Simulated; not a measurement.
# SrO2: what a guessed cell relaxes into, part 3 of 3

The task: take a trial cell of SrO2 to zero force and stress.

DFT PBE, scalar-relativistic, plane waves, PAW. The steps go on from the part before.

### 6 Final relaxation

The end of the coarse run is made exact in the group found at a tolerance of 0.06 Å and reduced to its primitive cell.

Input file input.yaml:

```yaml
crystal:
  lattice:
    - [3.8319933567, 0.0, 0.0]
    - [-1.9159966783, 3.318603594, 0.0]
    - [0.0, 0.0, 3.3975583813]
  atoms:
    - { symbol: Sr, position: [0.0, 0.0, 0.5] }
    - { symbol: O, position: [0.3333333333, 0.6666666667, 0.9189387943], spin: 1.05 }
    - { symbol: O, position: [0.6666666667, 0.3333333333, 0.0810612057], spin: 1.05 }
basis:
  ecutwfc: 420
kpoints:
  mp_grid: { grid: [12, 12, 14] }
hamiltonian:
  xc: pbe
scf:
  occupations: { method: gaussian, width: 0.1 }
output:
  forces: true
  stress: true
  eigenvalues: true
  populations: true
  write_density: true
  write_potential: true
  elf: true
  volumetric_format: npy
magnetization:
  spin_polarized: true
relax:
  adjacent_minimum: "off"
  f_tol: 0.01
  max_steps: 80
  cell: { stress_tol: 0.05 }
```

Command:

```sh
$ dft run input.yaml --threads 1 --pin off --max-ram 2048MiB --backend cpu --events-out ev --progress --plain --runs-dir out
```

Log:

```text
Warning: RAYON_NUM_THREADS=1 ignored (pool sized by the plan → 1); use --threads N
Engine: dft, x86_64-unknown-linux-gnu
Pseudopotentials: kind: paw
Pseudopotential: Sr, paw, valence charge 10, recommended cutoff 420 eV (normal), Sr.paw
Pseudopotential: O, paw, valence charge 6, recommended cutoff 420 eV (normal), O.paw
Functional definition: PBE
  parameter kappa = 0.804
  parameter beta = 0.06672455060314922
  exchange = pbe_x(kappa = kappa, mu = beta*pi^2/3)
  correlation = pbe_c(beta = beta)
Crystal: 3 atoms, lattice volume = 43.206 Å³
Basis set: ecut = 420 eV, 827 PW (Γ), exchange–correlation on 54×54×48 points (8 copies of the dense FFT grid, shifted against one another)
Bands: 17, of which v1, the nominal top of the filled ones, is band 11 counted from 1 (10 counted from 0)
Symmetry: 12 space group operations
Space group: P-3m1 (ITA 164), of the structure as read, at distance tolerance 3.5e-5 Å
Magnetic group: BNS 164.85 (UNI 1315), of the structure as read, at distance tolerance 3.5e-5 Å
k-points: 224 of 2016
Non-local potential: Sr, projectors of the file, l = 0: 3, l = 1: 2, l = 2: 2
Non-local potential: O, projectors of the file, l = 0: 2, l = 1: 2, l = 2: 1
PAW form: soft (Blöchl's): semilocal exchange-correlation on the pseudo side does not see the compensation charge
PAW one-centre angular grid: Sr, 110 points (default); XC on 64 Gauss nodes
PAW one-centre angular grid: O, 110 points (default); XC on 64 Gauss nodes
Initial density: superposition of atomic densities (chi_scale 0.1, normalization cell, long waves kept (reshape's long-wave potential 0.00 eV rms))
Starting moments: Σ|m| = 2.1 μB on 2 of 3 sites
Initial wavefunctions: pseudopotential atomic-orbital guess
Functional: x = pbe(κ = 0.804, μ = 0.2195149727645171), c = pbe(β = 0.06672455060314922)
SCF iter   1: F=—  HF=-4679.094865 eV  |F-HF|=—  |Δ(HF+E_count)|=         —  Δρ=5.04e-2 (↑4.95e-2 ↓5.04e-2)  dr2=4.49e0  dr2_m=7.59e-2  M=1.761 μB ∫|m|=1.848 μB  β_m=0.30  ethr=3.10e-3  ⟨swp⟩=9.2  Hψ=52461  notcnv=0
preconditioner: auto → none  [metal: Δε(μ)=0.009 eV  Ē_g=14.843 eV  σ=0.100 eV  W_gap=0.05  n_scr=8 (ndim 8)  ℏωp=25.3 eV  f_vac=0.000  D(μ)=1.32/eV (n_scr^D=8)  sad-step TF]
SCF iter   2: F=—  HF=-4678.308894 eV  |F-HF|=—  |Δ(HF+E_count)|=   7.86e-1  Δρ=3.21e-2 (↑2.23e-2 ↓3.21e-2)  dr2=1.44e0  dr2_m=6.30e-2  M=1.863 μB ∫|m|=1.928 μB  β_m=0.30  ethr=3.10e-3  ⟨swp⟩=2.5  Hψ=15949  notcnv=0  defer=586
SCF iter   3: F=—  HF=-4677.913739 eV  |F-HF|=—  |Δ(HF+E_count)|=   3.95e-1  Δρ=1.71e-2 (↑1.48e-2 ↓1.71e-2)  dr2=1.65e-1  dr2_m=6.66e-2  M=1.952 μB ∫|m|=2.004 μB  β_m=1.00  ethr=3.10e-3  ⟨swp⟩=3.1  Hψ=14093  notcnv=0  defer=586
SCF iter   4: F=—  HF=-4677.902111 eV  |F-HF|=—  |Δ(HF+E_count)|=   1.16e-2  Δρ=5.95e-3 (↑5.95e-3 ↓5.56e-3)  dr2=1.77e-2  dr2_m=5.54e-3  M=1.992 μB ∫|m|=2.049 μB  β_m=1.00  ethr=7.48e-4  ⟨swp⟩=2.8  Hψ=16265  notcnv=0  defer=586
SCF iter   5: F=—  HF=-4677.910865 eV  |F-HF|=—  |Δ(HF+E_count)|=   8.75e-3  Δρ=2.48e-3 (↑1.64e-3 ↓2.48e-3)  dr2=2.69e-3  dr2_m=2.09e-4  M=1.997 μB ∫|m|=2.057 μB  β_m=1.00  ethr=8.05e-5  ⟨swp⟩=2.8  Hψ=13928  notcnv=0  defer=593
SCF iter   6: F=—  HF=-4677.920901 eV  |F-HF|=—  |Δ(HF+E_count)|=   1.00e-2  Δρ=7.53e-4 (↑4.01e-4 ↓7.53e-4)  dr2=2.35e-4  dr2_m=2.44e-5  M=1.999 μB ∫|m|=2.059 μB  β_m=0.30  ethr=1.22e-5  ⟨swp⟩=2.1  Hψ=11650  notcnv=0  defer=592
Mixer restart at iter 6: flushing history
spin-set hold released at iteration 6 (site moments contracting): the magnetisation degrees of freedom join the quasi-Newton model from the next iteration; the mixer history was flushed
SCF iter   7: F=—  HF=-4677.926151 eV  |F-HF|=—  |Δ(HF+E_count)|=   5.25e-3  Δρ=5.39e-4 (↑2.33e-4 ↓5.39e-4)  dr2=5.71e-5  dr2_m=3.97e-5  M=1.999 μB ∫|m|=2.060 μB  β_m=0.65  ethr=1.07e-6  ⟨swp⟩=2.0  Hψ=10593  notcnv=0  defer=591
SCF iter   8: F=—  HF=-4677.931737 eV  |F-HF|=—  |Δ(HF+E_count)|=   5.59e-3  Δρ=6.38e-4 (↑5.37e-4 ↓6.38e-4)  dr2=4.74e-4  dr2_m=6.80e-6  M=2.000 μB ∫|m|=2.061 μB  β_m=0.52  ethr=2.60e-7  ⟨swp⟩=2.6  Hψ=13515  notcnv=0  defer=587
SCF iter   9: F=—  HF=-4677.931604 eV  |F-HF|=—  |Δ(HF+E_count)|=   1.33e-4  Δρ=1.75e-4 (↑1.36e-4 ↓1.75e-4)  dr2=1.49e-6  dr2_m=8.85e-6  M=2.000 μB ∫|m|=2.061 μB  β_m=0.76  ethr=2.60e-7  ⟨swp⟩=2.8  Hψ=12964  notcnv=0  defer=587
SCF iter  10: F=—  HF=-4677.931610 eV  |F-HF|=—  |Δ(HF+E_count)|=   6.52e-6  Δρ=3.12e-5 (↑3.12e-5 ↓2.59e-5)  dr2=2.85e-8  dr2_m=3.16e-7  M=2.000 μB ∫|m|=2.062 μB  β_m=0.88  ethr=4.55e-10  ⟨swp⟩=15.8  Hψ=64953  notcnv=0
iter 11 did not close the SCF: its close was put off until two iterations running show no level that it waits for move by more than its bar (scf_convergence_deferred on its scf_iter line)
SCF iter  11: F=-4677.931611 eV  HF=-4677.931611 eV  |F-HF|=7.44e-10  |Δ(HF+E_count)|=   2.03e-7  Δρ=3.54e-6 (↑2.10e-6 ↓3.54e-6)  dr2=1.74e-9  dr2_m=2.59e-9  M=2.000 μB ∫|m|=2.062 μB  β_m=0.87  ethr=1.30e-10  ⟨swp⟩=9.7  Hψ=48597  notcnv=0
SCF iter  12: F=-4677.931611 eV  HF=-4677.931611 eV  |F-HF|=1.73e-11  |Δ(HF+E_count)|=   1.43e-9  Δρ=3.74e-7 (↑3.74e-7 ↓2.89e-7)  dr2=7.32e-11  dr2_m=2.60e-11  M=2.000 μB ∫|m|=2.062 μB  ethr=7.90e-12  ⟨swp⟩=5.8  Hψ=40050  notcnv=0
SCF 1 converged in 12 iterations: F = -4677.931611 eV  dr2 = 7.32e-11
relax step   1: F+E_penalty+E_count = -4677.93161066 eV  Δ(F+E_penalty+E_count) = +0.000e0 eV  max|allowed force component| = 1.018e-2 eV/Å  Δτ_max = 0.0000 Å  P = +0.246 GPa  Ω = 43.206 Å³  (12 SCF iters, dr2 threshold 1.00e-7 eV, accepted)
Crystal: 3 atoms, lattice volume = 43.360 Å³
Basis set: ecut = 420 eV, 839 PW (Γ), exchange–correlation on 54×54×48 points (8 copies of the dense FFT grid, shifted against one another)
Initial density: handed on by an earlier stage of this run
Starting moments: Σ|m| = 2.1 μB on 2 of 3 sites; this step starts from the density that it was given
Initial wavefunctions: those handed on with the density
iter 1 solved again at ethr=5.30e-7 eV; its pass at ethr=3.10e-3 eV (dr2=1.17e-4 eV) is discarded
SCF iter   1: F=—  HF=-4677.931051 eV  |F-HF|=—  |Δ(HF+E_count)|=         —  Δρ=8.15e-4 (↑2.67e-4 ↓8.15e-4)  dr2=1.03e-4  dr2_m=7.54e-5  M=2.000 μB ∫|m|=2.061 μB  β_m=0.30  ethr=5.30e-7  ⟨swp⟩=3.2  Hψ=52017  notcnv=0
preconditioner: auto → none  [metal: Δε(μ)=0.058 eV  Ē_g=15.557 eV  σ=0.100 eV  W_gap=0.31  n_scr=8 (ndim 8)  ℏωp=25.2 eV  f_vac=0.000  D(μ)=0.18/eV (n_scr^D=0)]
SCF iter   2: F=—  HF=-4677.931074 eV  |F-HF|=—  |Δ(HF+E_count)|=   2.31e-5  Δρ=5.64e-4 (↑1.87e-4 ↓5.64e-4)  dr2=4.04e-5  dr2_m=4.12e-5  M=2.000 μB ∫|m|=2.061 μB  β_m=0.60  ethr=4.69e-7  ⟨swp⟩=1.0  Hψ=7616  notcnv=0
SCF iter   3: F=—  HF=-4677.931111 eV  |F-HF|=—  |Δ(HF+E_count)|=   3.72e-5  Δρ=5.81e-5 (↑4.09e-5 ↓5.81e-5)  dr2=9.85e-7  dr2_m=6.89e-7  M=2.000 μB ∫|m|=2.061 μB  β_m=0.61  ethr=1.84e-7  ⟨swp⟩=2.0  Hψ=12097  notcnv=0
SCF iter   4: F=—  HF=-4677.931112 eV  |F-HF|=—  |Δ(HF+E_count)|=   5.71e-7  Δρ=2.41e-5 (↑2.41e-5 ↓1.81e-5)  dr2=4.69e-7  dr2_m=5.83e-8  M=2.000 μB ∫|m|=2.061 μB  β_m=0.54  ethr=1.36e-9  ⟨swp⟩=11.6  Hψ=58023  notcnv=0
SCF iter   5: F=-4677.931112 eV  HF=-4677.931112 eV  |F-HF|=6.37e-9  |Δ(HF+E_count)|=   8.84e-8  Δρ=7.11e-6 (↑7.11e-6 ↓4.38e-6)  dr2=8.53e-9  dr2_m=8.43e-9  M=2.000 μB ∫|m|=2.061 μB  ethr=1.36e-9  ⟨swp⟩=10.4  Hψ=51164  notcnv=0
SCF 2 converged in 5 iterations: F = -4677.931112 eV  dr2 = 8.53e-9
relax step   2: F+E_penalty+E_count = -4677.93111175 eV  Δ(F+E_penalty+E_count) = +4.989e-4 eV  max|allowed force component| = 1.028e-3 eV/Å  Δτ_max = 0.0037 Å  P = -0.155 GPa  Ω = 43.360 Å³  energy of the carried Pulay correction = -5.380e-4 eV  (5 SCF iters, dr2 threshold 3.00e-7 eV, accepted)
Crystal: 3 atoms, lattice volume = 43.322 Å³
iter 1 solved again at ethr=1.01e-7 eV; its pass at ethr=3.10e-3 eV (dr2=2.22e-5 eV) is discarded
SCF iter   1: F=—  HF=-4677.931358 eV  |F-HF|=—  |Δ(HF+E_count)|=         —  Δρ=2.89e-4 (↑1.23e-4 ↓2.89e-4)  dr2=1.81e-5  dr2_m=8.44e-6  M=2.000 μB ∫|m|=2.062 μB  β_m=0.30  ethr=1.01e-7  ⟨swp⟩=3.0  Hψ=51495  notcnv=0
preconditioner: auto → none  [metal: Δε(μ)=0.057 eV  Ē_g=15.560 eV  σ=0.100 eV  W_gap=0.31  n_scr=8 (ndim 8)  ℏωp=25.2 eV  f_vac=0.000  D(μ)=0.19/eV (n_scr^D=0)]
SCF iter   2: F=—  HF=-4677.931361 eV  |F-HF|=—  |Δ(HF+E_count)|=   2.39e-6  Δρ=1.98e-4 (↑7.56e-5 ↓1.98e-4)  dr2=6.74e-6  dr2_m=4.57e-6  M=2.000 μB ∫|m|=2.062 μB  β_m=0.56  ethr=8.22e-8  ⟨swp⟩=1.0  Hψ=7747  notcnv=0
SCF iter   3: F=—  HF=-4677.931365 eV  |F-HF|=—  |Δ(HF+E_count)|=   4.79e-6  Δρ=3.83e-5 (↑3.26e-5 ↓3.83e-5)  dr2=1.01e-6  dr2_m=1.78e-7  M=2.000 μB ∫|m|=2.062 μB  β_m=0.51  ethr=3.06e-8  ⟨swp⟩=2.5  Hψ=12165  notcnv=0
iter 4 did not close the SCF: its close was put off for a magnetic moment that had not settled (scf_convergence_deferred on its scf_iter line)
SCF iter   4: F=-4677.931365 eV  HF=-4677.931365 eV  |F-HF|=2.05e-8  |Δ(HF+E_count)|=   6.85e-8  Δρ=9.48e-6 (↑9.01e-6 ↓9.48e-6)  dr2=1.94e-8  dr2_m=2.60e-8  M=2.000 μB ∫|m|=2.062 μB  β_m=0.58  ethr=1.05e-9  ⟨swp⟩=7.8  Hψ=48742  notcnv=0
SCF iter   5: F=-4677.931365 eV  HF=-4677.931365 eV  |F-HF|=1.24e-9  |Δ(HF+E_count)|=   2.75e-8  Δρ=2.80e-6 (↑2.80e-6 ↓1.95e-6)  dr2=1.33e-9  dr2_m=1.58e-9  M=2.000 μB ∫|m|=2.062 μB  ethr=8.84e-11  ⟨swp⟩=6.0  Hψ=43198  notcnv=0
SCF 3 converged in 5 iterations: F = -4677.931365 eV  dr2 = 1.33e-9
relax step   3: F+E_penalty+E_count = -4677.93136541 eV  Δ(F+E_penalty+E_count) = -2.537e-4 eV  max|allowed force component| = 7.191e-4 eV/Å  Δτ_max = 0.0012 Å  P = -0.031 GPa  Ω = 43.322 Å³  energy of the carried Pulay correction = -4.067e-4 eV  (5 SCF iters, dr2 threshold 2.30e-7 eV, accepted)
[... 9 lines left out ...]
relax step   4: F+E_penalty+E_count = -4677.93139813 eV  Δ(F+E_penalty+E_count) = -3.272e-5 eV  max|allowed force component| = 4.047e-3 eV/Å  Δτ_max = 0.0014 Å  P = -0.022 GPa  Ω = 43.312 Å³  energy of the carried Pulay correction = -3.714e-4 eV  (5 SCF iters, dr2 threshold 6.87e-9 eV, rejected (line search))
[... 11 lines left out ...]
relax step   5: F+E_penalty+E_count = -4677.93140816 eV  Δ(F+E_penalty+E_count) = -4.275e-5 eV  max|allowed force component| = 6.244e-4 eV/Å  Δτ_max = 0.0001 Å  P = -0.011 GPa  Ω = 43.311 Å³  energy of the carried Pulay correction = -3.662e-4 eV  (7 SCF iters, accepted)
Initial wavefunctions: pseudopotential atomic-orbital guess (no wavefunctions were taken with the density)
iter 1 solved again at ethr=3.16e-6 eV; its pass at ethr=3.10e-3 eV (dr2=6.96e-4 eV) is discarded
SCF iter   1: F=—  HF=-4677.931771 eV  |F-HF|=—  |Δ(HF+E_count)|=         —  Δρ=2.04e-5 (↑2.04e-5 ↓1.02e-5)  dr2=3.92e-8  dr2_m=1.30e-8  M=2.000 μB ∫|m|=2.062 μB  β_m=0.30  ethr=3.16e-6  ⟨swp⟩=3.1  Hψ=70813  notcnv=0
eigensolver tolerance schedule: the retry pair's looser diagonalisation over-reported the residual by 17729.20 of it (diagonalisation noise at an unbounded share of the residual, at the tolerance the schedule requests for it); recorded, not acted on — ethr = c·dr2/N_el stays at c = 1.0e-1
SCF iter   2: F=—  HF=-4677.931773 eV  |F-HF|=—  |Δ(HF+E_count)|=   1.97e-6  Δρ=1.36e-5 (↑1.36e-5 ↓6.43e-6)  dr2=1.29e-8  dr2_m=6.15e-9  M=2.000 μB ∫|m|=2.062 μB  β_m=0.43  ethr=1.78e-10  ⟨swp⟩=3.8  Hψ=18113  notcnv=0
SCF iter   3: F=—  HF=-4677.931774 eV  |F-HF|=—  |Δ(HF+E_count)|=   1.33e-6  Δρ=5.92e-6 (↑5.92e-6 ↓2.79e-6)  dr2=2.75e-9  dr2_m=1.15e-9  M=2.000 μB ∫|m|=2.062 μB  β_m=0.48  ethr=5.84e-11  ⟨swp⟩=2.7  Hψ=12150  notcnv=0
SCF iter   4: F=—  HF=-4677.931775 eV  |F-HF|=—  |Δ(HF+E_count)|=   2.99e-7  Δρ=4.13e-7 (↑3.63e-7 ↓4.13e-7)  dr2=8.88e-11  dr2_m=1.43e-11  M=2.000 μB ∫|m|=2.062 μB  β_m=0.51  ethr=1.25e-11  ⟨swp⟩=2.0  Hψ=12101  notcnv=0
SCF iter   5: F=-4677.931775 eV  HF=-4677.931775 eV  |F-HF|=6.46e-11  |Δ(HF+E_count)|=  3.43e-10  Δρ=2.08e-7 (↑1.64e-7 ↓2.08e-7)  dr2=1.47e-11  dr2_m=5.00e-12  M=2.000 μB ∫|m|=2.062 μB  ethr=1.00e-12  ⟨swp⟩=7.3  Hψ=36754  notcnv=0
SCF 6 converged in 5 iterations: F = -4677.931775 eV  dr2 = 1.47e-11
relax step   6: F+E_penalty+E_count = -4677.93177454 eV  Δ(F+E_penalty+E_count) = -3.664e-4 eV  max|allowed force component| = 6.049e-4 eV/Å  Δτ_max = 0.0000 Å  P = +0.004 GPa  Ω = 43.311 Å³  stress off target by 2.72e-2 GPa  SCF on the basis re-selected at this cell (its energy is not comparable with the rows above)  (5 SCF iters)
basis re-selected at this cell: Δ(F+E_penalty+E_count) = -3.664e-4 eV, ΔP = +0.015 GPa vs the last step (what re-selecting the basis moved, of the pressure what is left beyond the Pulay correction that the steps carried, after the strain that the cell walked since its last selection, with what the two solves' SCF thresholds leave and, on support functions, any second-order correction that the steps lacked; it is no measure of the basis error at this ecutwfc). This SCF's stress stands 2.72e-2 GPa from its target on what of the cell is left free (relax.cell.stress_tol is 5.00e-2 GPa) and its largest allowed force component is 6.05e-4 eV/Å (relax.f_tol is 1.00e-2 eV/Å): within both
SCF converged after 5 iterations
Magnetization: 1.9998 μB (11.9999 up, 10.0001 down)
Absolute magnetization: 2.0611 μB (∫|ρ↑−ρ↓|, with the PAW one-centre terms)
Spin contamination: 0.0126 ħ² per cell (⟨S²⟩ above its minimum at these occupations)
Per-site moments (μB) at R_I (Å): [(0.005371238387329188, 1.086710407624821), (0.9589979370597329, 0.941176395729458), (0.9589979370597329, 0.941176395729458)]
Free energy (F): -4677.931775 eV
Harris-Foulkes:  -4677.931775 eV  (|F-HF|=6.46e-11)
Internal energy: -4677.930845 eV  (E = F + TS)
E sigma→0 (E₀):  -4677.931310 eV
Entropy (-TS):   -0.000929 eV (-0.310 meV/atom)
Fermi energy:    7.574438 eV
--- Per-component energies (eV) ---
  E_band       = -79.028072
  E_kinetic    = 588.846308
  E_local      = -1135.673622  (includes V_loc(G=0)·N_el)
  E_nonlocal   = 299.575627
  E_hartree    = 313.725668
  E_xc         = -319.977239
  E_vxc        = -348.998177  (∫ρ·V_xc dr)
  E_paw        = -3009.138160  (= ΣΔE_a)
  E_vpaw       = -110.234176  (= ΣTr[D̂ρ^β])
  E_aug_tail   = 0.004663  (compensation charges beyond the density's cutoff)
  E_ewald      = -1415.294091
  E_smearing   = -0.000929  (= −TS)
  E_closure    = -0.000000  (closes the sum)
  Σ components = -4677.931775   (vs F -4677.931775, Δ=0.00e0)
--- Forces (eV/Å), atoms counted from 1 ---
  atom   1  Sr    -0.00000000    -0.00000000     0.00000000
  atom   2  O     -0.00000000    -0.00000000     0.00060488
  atom   3  O      0.00000000     0.00000000    -0.00060488
  max |Σ_I F_I| component: 3.70e-17 eV/Å
--- Stress (GPa, compression-positive) ---
       -0.007923      -0.000000      -0.000000
        0.000000      -0.007923       0.000000
       -0.000000       0.000000       0.027247
  P = ⅓ Tr σ = 0.0038 GPa (0.038 kbar)
--- Band table (eV; the first three rows and the last of 448) ---
  k-point 0 ↑: bands = ["-25.7899", "-10.7622", "-8.5942", "-7.5941", "-7.5941", "-7.2304", "3.5410", "3.5410", "5.5755", "6.1342", "6.5470", "6.5470", "11.7729", "12.7942", "15.2792", "15.2792", "16.7257"]
  k-point 1 ↑: bands = ["-25.7854", "-10.7865", "-8.5819", "-7.5885", "-7.5885", "-7.2400", "3.5592", "3.5592", "5.4139", "6.1733", "6.5131", "6.5131", "11.9114", "12.9736", "15.1894", "15.1894", "16.6671"]
  k-point 2 ↑: bands = ["-25.7726", "-10.8547", "-8.5465", "-7.5726", "-7.5726", "-7.2662", "3.6115", "3.6115", "5.0598", "6.2016", "6.4177", "6.4177", "12.3151", "13.4797", "14.9422", "14.9422", "16.5294"]
  k-point 223 ↓: bands = ["-25.6448", "-8.3670", "-8.3670", "-8.3042", "-7.4048", "-7.4048", "5.0379", "5.3105", "5.3105", "7.2485", "7.2485", "9.3063", "15.7031", "15.7031", "16.6823", "16.6823", "16.8655"]
--- Relaxed structure (5 steps of the walk, 4 accepted, 1 SCFs on fresh bases) ---
  F+E_penalty+E_count = -4677.93177454 eV   max|allowed force component| = 6.049e-4 eV/Å   (the final SCF, on the basis selected at the relaxed cell)
  cell:  # Å, volume = 43.3108 Å³
    - [3.8373619284986877, -2.8907950012946045e-11, 1.4404921933831465e-19]
    - [-1.9186809642243088, 3.323252913609562, -2.8809843867849625e-19]
    - [1.2771828834805396e-19, -2.2121456448032046e-19, 3.3962495993287822]
  atoms:
    - { symbol: Sr, position: [1.881221589177254e-35, 0.0, 0.5000000000000001] }
    - { symbol: O, position: [0.33333333333333337, 0.6666666666666667, 0.9197096081044734] }
    - { symbol: O, position: [0.6666666666666666, 0.33333333333333337, 0.08029039189552663] }
--- Löwdin populations: 3 sites ---
  site symbol       q [e]    m [muB]
     0     Sr      8.2961    -0.0106
     1      O      6.7358     1.0186
     2      O      6.7358     1.0186
  spilling = 0.010557 (of n_electrons = 22.000000)
```

Run time: 2 min. Hardware: 1 thread of Intel Xeon Platinum 8488C (Sapphire Rapids), shared host; peak memory 0.59 GiB.

Relaxation path:

```
step  energy from step 1 (eV/cell)  largest force component (eV/Å)  pressure (GPa)  volume (Å³)
   1                        0.0000                          0.0102            0.25        43.21
   2                        0.0005                          0.0010           -0.15        43.36
   3                        0.0002                          0.0007           -0.03        43.32
   4                        0.0002                          0.0040           -0.02        43.31
   5                        0.0002                          0.0006           -0.01        43.31
   6                       -0.0002                          0.0006            0.00        43.31
```

Step 1 is the start. Step 6 repeats the geometry before it on a plane-wave basis chosen anew for that cell, so its energy need not be comparable with the rows above. Step 4 was tried and not accepted.

|  | before | after | change |
| --- | --- | --- | --- |
| a (Å) | 3.832 | 3.837 | +0.1 % |
| b (Å) | 3.832 | 3.837 | +0.1 % |
| c (Å) | 3.398 | 3.396 | 0.0 % |
| volume (Å³/atom) | 14.40 | 14.44 | +0.2 % |
| shortest distance (Å) | 2.280 | 2.282 | +0.1 % |
| space group (0.01 Å) | P-3m1 | P-3m1 | same |

Forces and stress were held to the start's 12 operations: a distortion of lower symmetry was not tested.

By site:

```csv
atom,moment in the atom's sphere (μB),Löwdin electrons
Sr1,0.01,8.30
O2,0.96,6.74
O3,0.96,6.74
```

The Löwdin counts miss 0.23 of the 22 electrons, which the atomic orbitals do not span, so they are no charges.

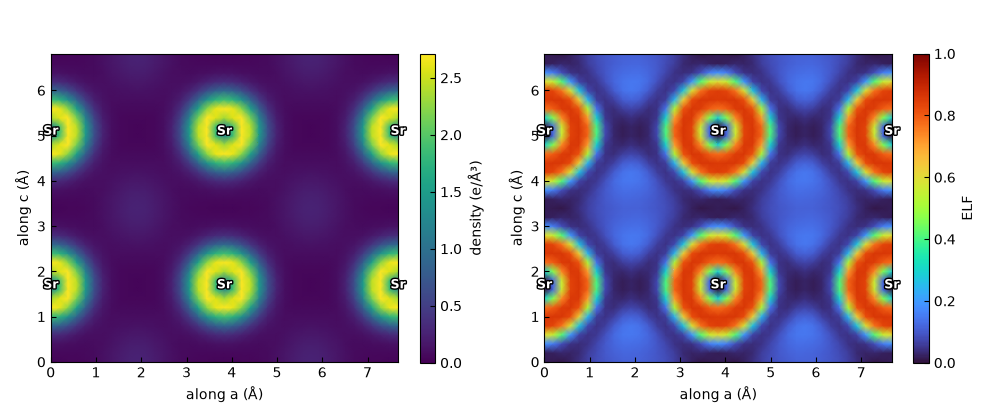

Density (left) and ELF (right) in a lattice plane of the grid's cell (edges 3.84 and 3.40 Å, at 0.000 of the third edge), which holds Sr. Only atoms in the plane are labelled. Both are smooth fields of the valence electrons: close to the nuclei they are not physical.

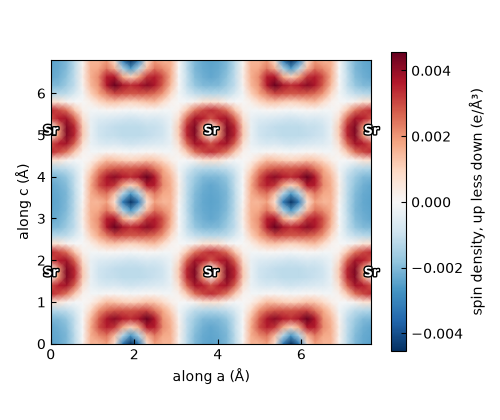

Spin density in a lattice plane of the grid's cell (edges 3.84 and 3.40 Å, at 0.000 of the third edge), which holds Sr.

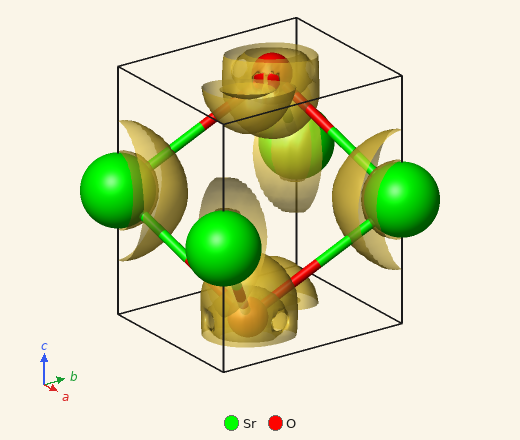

Surface of ELF = 0.80, drawn in one cell.

Maxima of ELF outside the ion cores: 0.87 beside O, off the lines to its neighbours, 0.7 Å from O; 0.86 in the shell around O, 0.6 Å from O.

### 7 What came out

What follows sums up all 3 parts. Changes of volume or cell count from the first structure of part 1.

```
                                                              quantity                                                                       value
                                symmetry at the end (tolerance 0.05 Å)                                                 space group P-3m1 (No. 164)
                                                     conventional cell  a = 3.837 Å, b = 3.837 Å, c = 3.396 Å, α = 90.00°, β = 90.00°, γ = 120.00°
                                                                volume                                                               14.44 Å³/atom
energy over the elements (uncorrected; H, N, O, F and Cl as molecules)                                                               -1.26 eV/atom
                                                       gap on the mesh                                                                none (metal)
                                                          total moment                                                                2.00 μB/cell
```

What this shows: The space group P-3m1 (No. 164) is kept, and the volume per atom shrinks by 38.2 % from the first guess. It lies below the elements, which doesn't yet make it stable: competing phases were not computed in this session. No finished test with a distortion of lower symmetry is shown, so the end may be a saddle point. Other magnetic orders were not searched.
